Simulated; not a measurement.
# Vibrational modes of HfSi

HfSi in the hexagonal space group P6₃/mmc, with a = 3.739 Å and c = 6.649 Å. Drawn are three of the zone-centre modes. The arrows give direction and relative size of each atom's displacement. Modes computed with PBE by linear response (a plane-wave cutoff of 420 eV and 12 × 12 × 6 k-points), at the computed lattice constants.

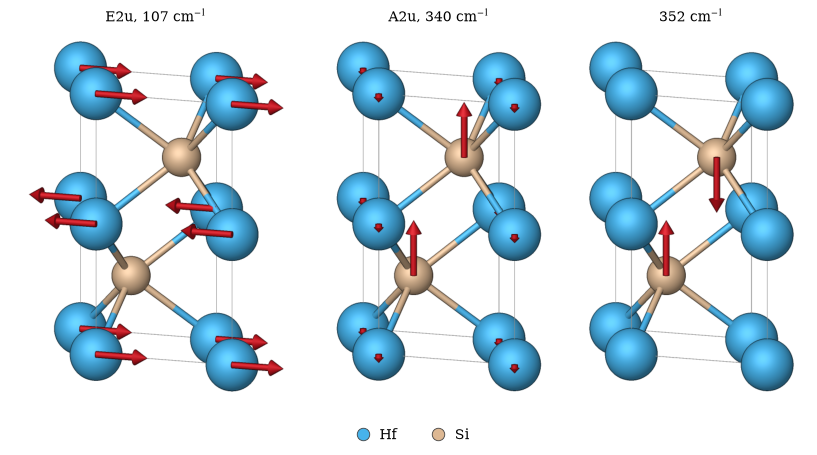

The E2u mode at 107 cm⁻¹ is twofold, so the motion can also point elsewhere; in it the Si atoms stay at rest and the Hf atoms move. The A2u mode at 340 cm⁻¹: Si has 86 % of the kinetic energy. The mode at 352 cm⁻¹: only Si atoms move.

The structure was drawn up for calculations; no measured crystal of this kind stands behind it.

Measured cost: 2.1 min on 4 threads of Arm Neoverse V1, shared host (DFPT phonons, PBE, HfSi, 4 atoms, k-mesh 12×12×6, cutoff 420 eV).
